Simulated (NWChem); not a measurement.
**Single-point calculation of BH3O2**

System: BH3O2.
Method: HF/def2-SVPD, RHF (NWChem 7.3.0).

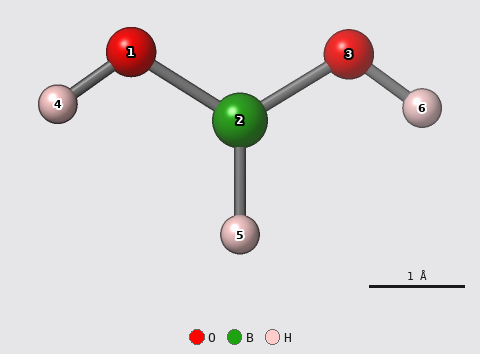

**Figure 1.** The structure (ball-and-stick view, seen on its broad side; atoms are numbered from 1 in the order of the input). Bond lengths as drawn: B–H 1.20 Å, B–O 1.36 Å and H–O 0.96 Å.

### Summary

```json
{"quantity": "outcome", "value": "converged"}
{"quantity": "total energy", "value": "−176.140407 hartree"}
{"quantity": "basis functions", "value": "90"}
{"quantity": "hardware", "value": "1 thread of Intel Xeon @ 2.50GHz (Skylake/Cascade Lake), 16 GiB of memory available, shared host"}
{"quantity": "wall time", "value": "12 s"}
{"quantity": "peak memory", "value": "0.098 GiB"}
```

### Input
```
start bh3o2
title "BH3O2 energy"
memory total 2200 mb

geometry units atomic noautosym nocenter noautoz
  O      2.45201413     0.06886162     9.03394912
  B      3.23861263     1.02889918     6.79133554
  O      2.39186415     3.36883366     6.17673991
  H      3.11424976    -1.58474323     9.35593956
  H      4.62179767    -0.13980194     5.41228900
  H      3.01375412     3.93750894     4.57470569
end

basis spherical bse
  O library def2-SVPD
  B library def2-SVPD
  H library def2-SVPD
end

scf
  thresh 1e-08
  maxiter 80
  print low
end

task scf energy
```

Command:
```bash
nwchem bh3o2.nw > bh3o2.out
```

### What the program printed
```
Northwest Computational Chemistry Package (NWChem) 7.3.0
             --------------------------------------------------------

           Job information
           ---------------

    nwchem branch   = 7.3.0
    use scalapack   = T
    input           = bh3o2.nw
    prefix          = bh3o2.
    data base       = ./bh3o2.db
    status          = startup
    nproc           =        1

           Memory information
           ------------------

    heap     =     72089596 doubles =      550.0 Mbytes
    stack    =     72089601 doubles =      550.0 Mbytes
    global   =    144179200 doubles =     1100.0 Mbytes (distinct from heap & stack)
    total    =    288358397 doubles =     2200.0 Mbytes
    verify   = yes
    hardfail = no

           Directory information
           ---------------------

  0 permanent = .
  0 scratch   = .

                                NWChem Input Module
                                -------------------

                                   BH3O2 energy
                                   ------------

                             Geometry "geometry" -> ""
                             -------------------------

 Output coordinates in a.u. (scale by  1.000000000 to convert to a.u.)

  No.       Tag          Charge          X              Y              Z
 ---- ---------------- ---------- -------------- -------------- --------------
    1 O                    8.0000     2.45201413     0.06886162     9.03394912
    2 B                    5.0000     3.23861263     1.02889918     6.79133554
    3 O                    8.0000     2.39186415     3.36883366     6.17673991
    4 H                    1.0000     3.11424976    -1.58474323     9.35593956
    5 H                    1.0000     4.62179767    -0.13980194     5.41228900
    6 H                    1.0000     3.01375412     3.93750894     4.57470569

      Atomic Mass
      -----------

      O                 15.994910
      B                 11.009310
      H                  1.007825

 Effective nuclear repulsion energy (a.u.)      66.7053153994

            Nuclear Dipole moment (a.u.)
            ----------------------------
        X                 Y               Z
 ---------------- ---------------- ----------------
    65.6938909400    34.8590219100   174.9851241900

            XYZ format geometry
            -------------------
     6
 geometry
 O                     1.29755009     0.03644000     4.78056034
 B                     1.71380012     0.54447004     3.59382026
 O                     1.26572009     1.78271013     3.26859023
 H                     1.64799012    -0.83861006     4.95095036
 H                     2.44575018    -0.07398001     2.86406020
 H                     1.59481011     2.08364015     2.42083017

 ==============================================================================
                                internuclear distances
 ------------------------------------------------------------------------------
       center one      |      center two      | atomic units |       a.u.
 ------------------------------------------------------------------------------
    2 B                |   1 O                |     2.56315  |     2.56315
    3 O                |   2 B                |     2.56320  |     2.56320
    4 H                |   1 O                |     1.81015  |     1.81015
    5 H                |   2 B                |     2.27614  |     2.27614
    6 H                |   3 O                |     1.81015  |     1.81015
 ------------------------------------------------------------------------------
                         number of included internuclear distances:          5
 ==============================================================================

 ==============================================================================
                                 internuclear angles
 ------------------------------------------------------------------------------
        center 1       |       center 2       |       center 3       |  degrees
 ------------------------------------------------------------------------------
    2 B                |   1 O                |   4 H                |   112.68
    1 O                |   2 B                |   3 O                |   116.77
    1 O                |   2 B                |   5 H                |   121.62
    3 O                |   2 B                |   5 H                |   121.61
    2 B                |   3 O                |   6 H                |   112.68
 ------------------------------------------------------------------------------
                            number of included internuclear angles:          5
 ==============================================================================

                      Basis "ao basis" -> "" (spherical)
                      -----
  [basis functions not shown]

 Summary of "ao basis" -> "" (spherical)
 ------------------------------------------------------------------------------
       Tag                 Description            Shells   Functions and Types
 ---------------- ------------------------------  ------  ---------------------
 O                         def2-SVPD                 9       23   4s3p2d
 B                         def2-SVPD                 8       20   4s2p2d
 H                         def2-SVPD                 4        8   2s2p

                                 NWChem SCF Module
                                 -----------------

                                   BH3O2 energy

  ao basis        = "ao basis"
  functions       =    90
  atoms           =     6
  closed shells   =    12
  open shells     =     0
  charge          =   0.00
  wavefunction    = RHF
  input vectors   = atomic
  output vectors  = ./bh3o2.movecs
  use symmetry    = F
  symmetry adapt  = F

 Forming initial guess at       0.0s

 Starting SCF solution at       0.2s

       Final RHF  results
       ------------------

         Total SCF energy =   -176.140407004190
      One-electron energy =   -374.047524748049
      Two-electron energy =    131.201802344502
 Nuclear repulsion energy =     66.705315399357

        Time for solution =     10.7s

 Task  times  cpu:       10.9s     wall:       10.9s
 Total times  cpu:       11.0s     wall:       11.0s
```
